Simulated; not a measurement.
# Sc/GaN/Zr: the effect of an inserted layer, part 3 of 6

Aim: how does a layer inserted at one face change the conductance of Sc/GaN/Zr? The lower electrode is Sc hcp(0001), the upper one Zr hcp(0001); the barrier is GaN zinc blende(111) (whole bilayers). In the first transport cell, after relaxation, the nearest pair of electrode and barrier is Sc–N at 2.04 Å, along the normal, at the lower face and Zr–Ga at 3.14 Å, at a slant, at the upper one. Added layers are forced onto the same net, whatever their own spacing. All share a net of side 3.32 Å, which strains the lower electrode by +0.0 %, the upper one by +2.8 % and the barrier by +3.2 %, against typed lattice constants near PBE's. The first steps treat the bulk electrodes alone.

PBE DFT, plane waves, PAW files (the session's first sound run).

So far. Step 4 (Relaxation, 14 atoms): The largest force component on a free atom ends at 0.030 eV/Å. At one or more of this run's solves the program warned of density in the dipole ramp over its bound, where dipole, forces and levels can be off.

### Step 5. The open system: T(E), inserted clean, atomic planes in the barrier 6

This step: PBE DFT, plane waves, PAW files; ballistic transmission by layer matching between semi-infinite leads.

System of this step: Sc/GaN/Zr. The cell holds 28 atoms: 11 Sc, 3 N, 3 Ga and 11 Zr. Its edges and angles: a = 3.320 Å, b = 3.320 Å, c = 75.622 Å, α = 90.0°, β = 90.0°, γ = 120.0°. Regions: left electrode, 11 atoms (11 Sc); barrier, 6 atoms (3 N and 3 Ga); right electrode, 11 atoms (11 Zr). Vacuum lies along c.

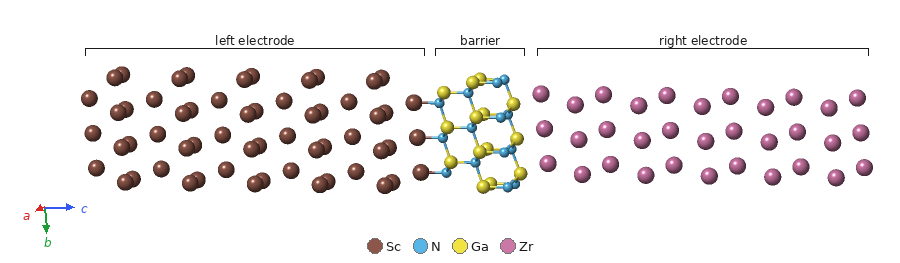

The cell of this step (scandium brown, nitrogen blue, gallium yellow, zirconium pink). 1×3×1 cells are drawn. Some periodic images of atoms are drawn too.

The relaxed core is set between ideal electrode layers (this cell holds 6 atomic planes between the electrodes; where that differs from the relaxed slab, whole periods were copied in or cut out without a new relaxation), which the solver continues as semi-infinite leads. A wide energy window on a coarse mesh (12×12) shows where the Fermi level lies against the barrier's bands; the projected density of states shows how far the metals' states reach in.

File input.yaml:

```yaml
crystal:
  lattice:
    - [3.32, 0.0, 0.0]
    - [-1.66, 2.8752043406, 0.0]
    - [0.0, 0.0, 75.6221840028]
  atoms:
    - { symbol: Sc, position: [0.33333333, 0.66666667, 0.0925654303] }
    - { symbol: Sc, position: [0.0, 0.0, 0.1268347918] }
    - { symbol: Sc, position: [0.33333333, 0.66666667, 0.1611041534] }
    - { symbol: Sc, position: [0.0, 0.0, 0.1953735149] }
    - { symbol: Sc, position: [0.33333333, 0.66666667, 0.2296428764] }
    - { symbol: Sc, position: [0.0, 0.0, 0.263912238] }
    - { symbol: Sc, position: [0.33333333, 0.66666667, 0.2981815995] }
    - { symbol: Sc, position: [0.0, 0.0, 0.3324509611] }
    - { symbol: Sc, position: [0.33333333, 0.66666667, 0.3667203226] }
    - { symbol: Sc, position: [0.0, 0.0, 0.4009896841] }
    - { symbol: Sc, position: [0.33333333, 0.66666667, 0.4353206988] }
    - { symbol: "N", position: [0.33333333, 0.66666667, 0.4622612938] }
    - { symbol: Ga, position: [0.66666667, 0.33333333, 0.4706993168] }
    - { symbol: "N", position: [0.66666667, 0.33333333, 0.4965234323] }
    - { symbol: Ga, position: [0.0, 0.0, 0.5050156213] }
    - { symbol: "N", position: [0.0, 0.0, 0.5308835503] }
    - { symbol: Ga, position: [0.33333333, 0.66666667, 0.5405231748] }
    - { symbol: Zr, position: [0.66666667, 0.33333333, 0.573333198] }
    - { symbol: Zr, position: [0.33333333, 0.66666667, 0.6057873116] }
    - { symbol: Zr, position: [0.66666667, 0.33333333, 0.6393036736] }
    - { symbol: Zr, position: [0.33333333, 0.66666667, 0.6728200356] }
    - { symbol: Zr, position: [0.66666667, 0.33333333, 0.7063363976] }
    - { symbol: Zr, position: [0.33333333, 0.66666667, 0.7398527597] }
    - { symbol: Zr, position: [0.66666667, 0.33333333, 0.7733691217] }
    - { symbol: Zr, position: [0.33333333, 0.66666667, 0.8068854837] }
    - { symbol: Zr, position: [0.66666667, 0.33333333, 0.8404018457] }
    - { symbol: Zr, position: [0.33333333, 0.66666667, 0.8739182077] }
    - { symbol: Zr, position: [0.66666667, 0.33333333, 0.9074345697] }
kpoints:
  mp_grid: { grid: [12, 12, 1] }
scf:
  occupations: { method: fermi_dirac, width: 0.1 }
  max_iter: 150
hamiltonian:
  xc: pbe
output:
  transmission:
    kmesh: [12, 12]
    e_range: [-3, 3]
    de: 0.1
    leads: [[4, 6], [22, 24]]
  dos: { projected: true, e_range: [-6, 5], de: 0.05 }
  write_potential: true
  write_density: true
  volumetric_format: npy
```

Run with:

```sh
> dft run input.yaml --threads 4 --pin off --max-ram 12288MiB --backend cpu --events-out ev --progress --plain --runs-dir out
```

Numbers of over 12 decimals in the logs are rounded to 6 here.

The log of the run:

```text
[...]
Crystal: 28 atoms, lattice volume = 721.865 Å³
Basis set: ecut = 420 eV, 14317 PW (Γ)
Bands: 185, of which v1, the nominal top of the filled ones, is band 154 counted from 1 (153 counted from 0)
Symmetry: 6 space group operations
[...]
k-points: 19 of 144 (time reversal used)
[...]
SCF iter   1: F=—  HF=-82018.376550 eV  |F-HF|=—  |Δ(HF+E_count)|=         —  Δρ=9.70e-3  dr2=4.09e2  ethr=1.77e-3  ⟨swp⟩=9.1  Hψ=15790  notcnv=0
[...]
SCF iter  11: F=-82018.077734 eV  HF=-82018.077734 eV  |F-HF|=2.59e-8  |Δ(HF+E_count)|=   9.85e-9  Δρ=7.76e-7  dr2=3.19e-8  ethr=3.26e-11  ⟨swp⟩=17.2  Hψ=9381  notcnv=0
SCF 1 converged in 11 iterations: F = -82018.077734 eV  dr2 = 3.19e-8
[...]
transmission: 128 of 1273 steps passed
transmission: 255 of 1273 steps passed
[...]
transmission: 1273 of 1273 steps passed
WARN: The output density's exchange-correlation potential varies sharply where the density is thin. Do not read a vacuum level from v_tot or v_xc, or from such a field of the output density. On a cell that repeats whose density bears no net charge and no dipole along the vacuum's axis use v_es (v_loc + v_h of the components); under efield.dipole_correction with no amplitude use v_es + v_field, which holds any externa [...]
SCF converged after 11 iterations
Free energy (F): -82018.077734 eV
[...]
Internal energy: -82016.931134 eV  (E = F + TS)
E sigma→0 (E₀):  -82017.504434 eV
Entropy (-TS):   -1.146600 eV (-40.950 meV/atom)
Fermi energy:    8.871216 eV
[...]
--- Band table (eV; the first three rows and the last of 19) ---
  k-point 0: bands = [... 150 lower, 9.4774, 9.4996, 9.4996, 9.5076, 9.5132, 9.5132, 9.6123, 9.6123, ... 27 higher]
  k-point 1: bands = [... 150 lower, 9.3375, 9.3713, 9.4430, 9.4994, 9.5319, 9.5362, 9.5787, 9.5890, ... 27 higher]
  k-point 2: bands = [... 150 lower, 9.0281, 9.0664, 9.1297, 9.2911, 9.3253, 9.4069, 9.4948, 9.5048, ... 27 higher]
  k-point 18: bands = [... 150 lower, 8.4381, 8.4677, 8.4710, 8.4736, 8.5952, 8.6379, 8.8291, 8.8529, ... 27 higher]
--- Transmission ---
  basis      : 85 plane waves across, 67 finite elements along
  points     : 19, standing for a mesh of 12 x 12
  energies   : 61 from -3.000000 to 3.000000 eV about the Fermi level, 0.100000 eV apart; the leads are filled to 0.000000 eV, and channels, transmission and decay are at 0.000000 eV
  crystal 0  : Sc2, at the sites [4, 6], period 5.1830 Å, over 28.51 Å; its Hamiltonian steps by up to 4.7 meV
    offset         : up to 0.0000 Å between an atom of the period and one for which it stands
    channels       : 1.416667e0 a spin
    conductance    : none, the energies end too early or step too widely for 300 K: set another output.transmission.e_range or a lower de, or, where they end at an eighth of basis.ecutwfc, a higher one
    slowest decay  : 0.0876 /Å at (0.3333, 0.3333)
  crystal 1  : Zr2, at the sites [22, 24], period 5.0692 Å, over 25.35 Å; its Hamiltonian steps by up to 22.9 meV
[...]
channels       : 7.777778e-1 a spin
[...]
slowest decay  : 0.0810 /Å at (0.2500, 0.1667)
  junction   : crystal 0 to crystal 1, 20.56 to 52.85 Å
    transmission   : 1.035761e-3 a spin
[...]
```

Elapsed: 4.8 min, on 4 threads of Arm Neoverse V2, shared host; peak memory 4.3 GiB.

This run has no spin polarisation although its electron count is odd.

Numbers from this step:

```yaml
free_energy: -82018.0777 eV
fermi_energy: 8.871 eV
level_to_which_the_leads_are_filled: 0 eV from the Fermi level
transmission_at_the_fermi_level_a_spin_zone_mean: 0.001036
channels_of_the_lower_lead: 1.417
channels_of_the_upper_lead: 0.7778
potential_step_in_the_lower_lead: 4.7 meV
potential_step_in_the_upper_lead: 22.9 meV
```

One spin. Table of transmission, zone mean by energy, zero at the Fermi level:

```csv
energy (eV),"transmission, zone mean"
-3.000,0.121
-2.900,0.219
-2.500,0.205
-2.100,0.226
-2.000,0.133
-1.500,0.00264
-1.000,0.0145
-0.500,0.00157
0.000,0.00104
0.500,0.00244
1.000,0.00168
1.100,0.0329
1.500,0.00181
1.800,0.132
2.000,0.00893
2.500,0.00694
3.000,0.0256
```

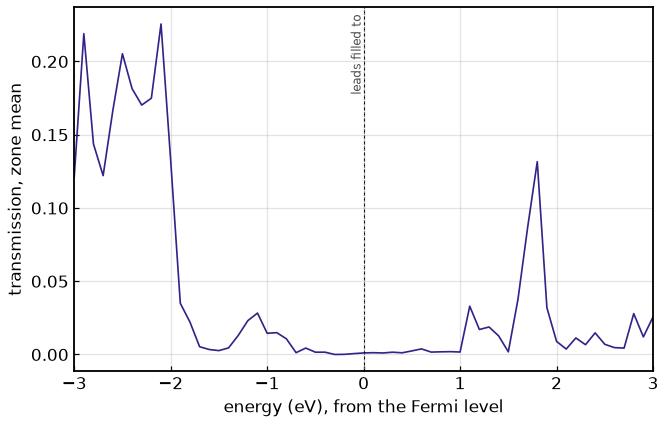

Transmission, zone mean against energy.

One spin. The open channels, zone mean by energy, zero at the Fermi level:

```csv
energy (eV),lower lead,upper lead
-3.000,0.424,0.424
-2.500,0.507,0.792
-2.000,0.632,1.01
-1.500,0.812,0.618
-1.000,0.833,1.31
-0.500,0.604,1.27
0.000,1.42,0.778
0.500,0.486,1.33
1.000,0.785,1.36
1.500,1.03,1.26
2.000,0.993,1.09
2.500,1.13,1.09
3.000,1.17,1.26
```

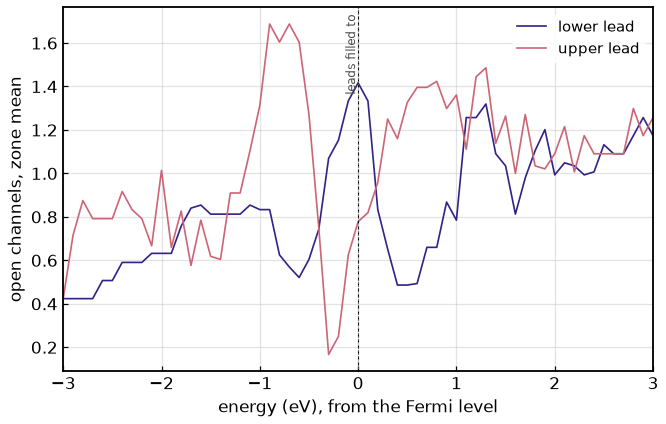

Open channels, zone mean against energy.

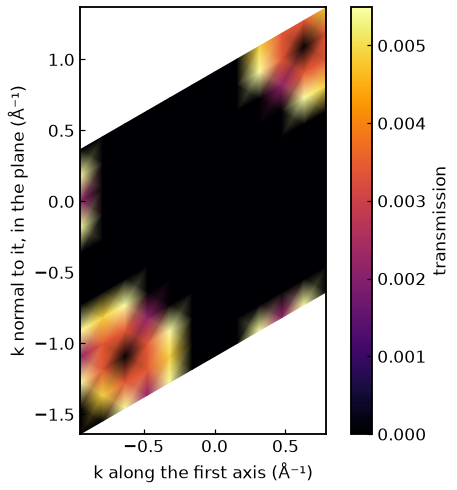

Transmission over k1 and k2. At 0.0000 eV from the Fermi level.

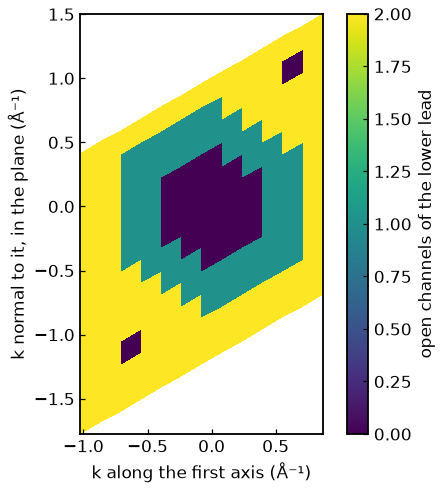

Open channels of the lower lead over k1 and k2. At 0.0000 eV from the Fermi level.

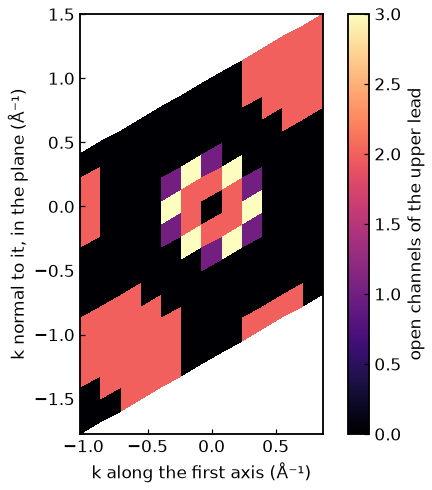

Open channels of the upper lead over k1 and k2. At 0.0000 eV from the Fermi level.

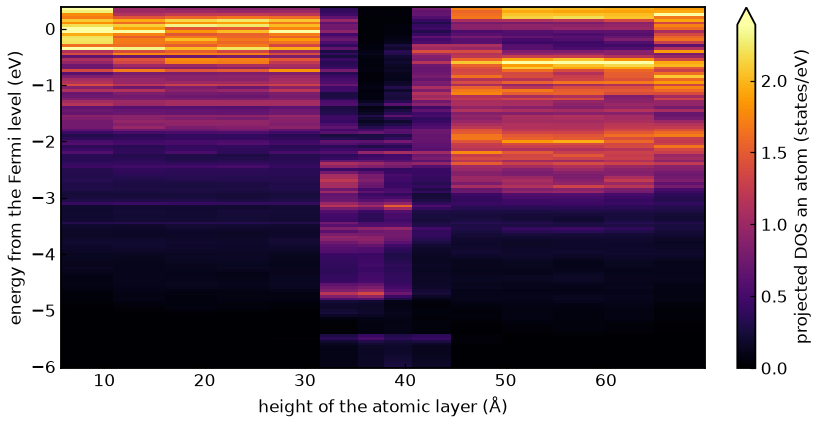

Projected DOS an atom over height of the atomic layer and energy from the Fermi level. Layers: Sc Sc Sc Sc Sc Sc Sc Sc Sc Sc Sc N Ga N Ga N Ga Zr Zr Zr Zr Zr Zr Zr Zr Zr Zr Zr; projections on atoms miss part of the total, and the computed bands can run out at the top of the range; a column is the mean of 2 neighbouring layers, the last of those left over.

At the Fermi level the transmission is 0.0010, as a zone mean for one spin on this coarse mesh. At the Fermi level the layers of this cell's barrier hold from 0.022 to 0.089 states an eV and atom. In the worse lead the potential repeats within 23 meV, which the program lets pass.

### Step 6. Conductance on a fine mesh, inserted clean, atomic planes in the barrier 6

The conductance needs T(E) within ten thermal energies of the Fermi level, on steps under 1.5 kT, and a finer mesh (30×30), since the current can rest on few wavevectors.

input.yaml, as its differences from that of step 5:

```diff
@@ -43,9 +43,5 @@
   transmission:
-    kmesh: [12, 12]
-    e_range: [-3, 3]
-    de: 0.1
+    kmesh: [30, 30]
+    e_range: [-0.26, 0.27]
+    de: 0.0375
     leads: [[4, 6], [22, 24]]
-  dos: { projected: true, e_range: [-6, 5], de: 0.05 }
-  write_potential: true
-  write_density: true
-  volumetric_format: npy
```

The log of the run:

```text
[...]
Crystal: 28 atoms, lattice volume = 721.865 Å³
Basis set: ecut = 420 eV, 14317 PW (Γ)
Bands: 185, of which v1, the nominal top of the filled ones, is band 154 counted from 1 (153 counted from 0)
Symmetry: 6 space group operations
[...]
k-points: 19 of 144 (time reversal used)
[...]
SCF iter   1: F=—  HF=-82018.376550 eV  |F-HF|=—  |Δ(HF+E_count)|=         —  Δρ=9.70e-3  dr2=4.09e2  ethr=1.77e-3  ⟨swp⟩=9.1  Hψ=15790  notcnv=0
[...]
SCF iter  11: F=-82018.077734 eV  HF=-82018.077734 eV  |F-HF|=2.59e-8  |Δ(HF+E_count)|=   9.85e-9  Δρ=7.76e-7  dr2=3.19e-8  ethr=3.26e-11  ⟨swp⟩=17.2  Hψ=9381  notcnv=0
SCF 1 converged in 11 iterations: F = -82018.077734 eV  dr2 = 3.19e-8
[...]
transmission: 583 of 5733 steps passed
transmission: 1150 of 5733 steps passed
[...]
transmission: 5733 of 5733 steps passed
SCF converged after 11 iterations
Free energy (F): -82018.077734 eV
[...]
Internal energy: -82016.931134 eV  (E = F + TS)
E sigma→0 (E₀):  -82017.504434 eV
Entropy (-TS):   -1.146600 eV (-40.950 meV/atom)
Fermi energy:    8.871216 eV
[...]
--- Band table (eV; the first three rows and the last of 19) ---
  k-point 0: bands = [... 150 lower, 9.4774, 9.4996, 9.4996, 9.5076, 9.5132, 9.5132, 9.6123, 9.6123, ... 27 higher]
  k-point 1: bands = [... 150 lower, 9.3375, 9.3713, 9.4430, 9.4994, 9.5319, 9.5362, 9.5787, 9.5890, ... 27 higher]
  k-point 2: bands = [... 150 lower, 9.0281, 9.0664, 9.1297, 9.2911, 9.3253, 9.4069, 9.4948, 9.5048, ... 27 higher]
  k-point 18: bands = [... 150 lower, 8.4381, 8.4677, 8.4710, 8.4736, 8.5952, 8.6379, 8.8291, 8.8529, ... 27 higher]
--- Transmission ---
  basis      : 85 plane waves across, 63 finite elements along
  points     : 91, standing for a mesh of 30 x 30
  filling    : by the input's occupations and mesh, since the crystals that have channels conduct as metals do. If one of these is a semiconductor, that mesh has misplaced its level
[...]
filled         : 3.4 meV under the level at which it is neutral
    channels       : 1.433333e0 a spin
    conductance    : 1.1511e15 S/m² at 300 K; may be off by some 0.0 % by where its bands' edges are placed, 1.3 % from the k-mesh, 0.1 % from the distance to neutral
    slowest decay  : 0.0293 /Å at (0.3333, 0.3000)
[...]
filled         : 44.4 meV under the level at which it is neutral
    channels       : 6.444444e-1 a spin
[...]
slowest decay  : 0.0136 /Å at (0.1333, 0.0667)
  junction   : crystal 0 to crystal 1, 20.56 to 52.85 Å
    transmission   : 7.504292e-4 a spin
    conductance    : 6.3128e11 S/m² at 300 K (5.7905e11 on every other point, 6.4586e11 on every other energy)
    error estimate : 2.3 % from the energy spacing and 1.8 % from band edges of the leads and from resonances (wavevectors taken as independent; lower de), 13.8 % from the k-mesh, 12.7 % from the steps of its leads' Hamiltonians or their offsets (lay more layers), 14.8 % from the distance to neutral
    resistance     : 1.5827e0 Ω µm² beyond half of each lead's own
```

Run time: 8.2 min. Hardware: 4 threads; peak memory 3.7 GiB.

This step gave:

| Quantity | Value |
| --- | --- |
| transmission at the Fermi level (a spin, zone mean) | 7.50e-4 |
| channels of the lower lead | 1.433 |
| channels of the upper lead | 0.6444 |
| ballistic conductance of the lower lead | 1.15e15 S/m² |
| ballistic conductance of the upper lead | 5.29e14 S/m² |
| junction conductance | 6.31e11 S/m² |
| error estimates by source, in the log's order | 2.3, 1.8, 13.8, 12.7, 14.8 % |
| resistance-area product beyond the leads | 1.583 Ω um² |

One spin. Transmission, zone mean against energy, zero at the Fermi level:

```csv
energy (eV),"transmission, zone mean"
-0.260,1.3e-4
-0.223,2.1e-4
-0.185,4.2e-4
-0.147,4.3e-4
-0.110,6.3e-4
-0.072,6.3e-4
-0.035,7.5e-4
0.003,7.5e-4
0.040,8.0e-4
0.077,0.00101
0.115,0.00119
0.152,0.00133
0.190,0.00184
0.228,0.00178
0.265,0.00169
```

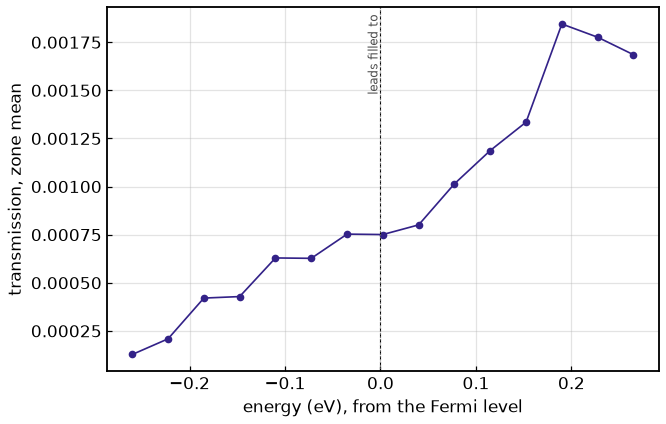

Transmission, zone mean against energy.

One spin. Open channels, zone mean against energy, zero at the Fermi level:

```csv
energy (eV),lower lead,upper lead
-0.260,1.12,0.307
-0.223,1.15,0.38
-0.185,1.23,0.447
-0.147,1.26,0.493
-0.110,1.32,0.527
-0.072,1.39,0.587
-0.035,1.39,0.644
0.003,1.43,0.644
0.040,1.43,0.671
0.077,1.44,0.751
0.115,1.37,0.784
0.152,1.09,0.878
0.190,0.76,1.07
0.228,0.653,1.09
0.265,0.591,1.06
```

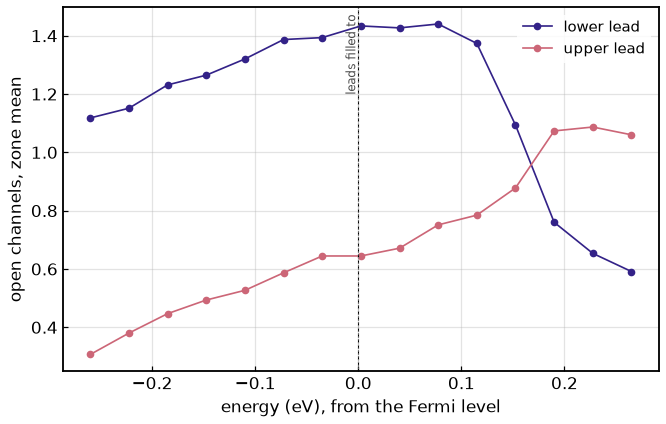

Open channels, zone mean against energy.

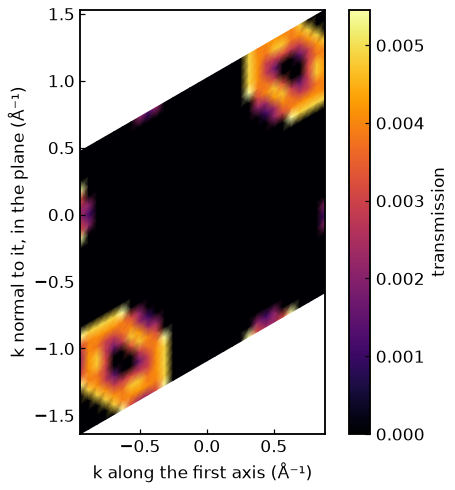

Transmission over k1 and k2. At 0.0025 eV from the Fermi level.

G = 6.3e11 S/m² (1/G = 1.58 Ω µm²). The largest error estimate is 15 %, from the leads' distance from neutrality. In the worse lead the potential repeats within 23 meV, which the program lets pass, though it still puts 13 % of error on the junction's conductance through them. By hand, Landauer's formula with T at one energy: G = (e²/h) ΣT / A = 3.874e-5 S × 0.00150 / 9.546 Å² = 6.1e11 S/m², with T summed over both spins. The printed value averages T over the Fermi window and is 1.0 times this.

(Continued in part 4 of 6.)

[Logs are printed without paths, hosts, clocks, repeated set-up lines and the standing remarks that a program may print on its own settings, such as how far it seeks lower states.]

[Hosts, paths, dates, database ids (printed as entryN), source tags and the programs' standing remarks are cut or masked in the printed files.]
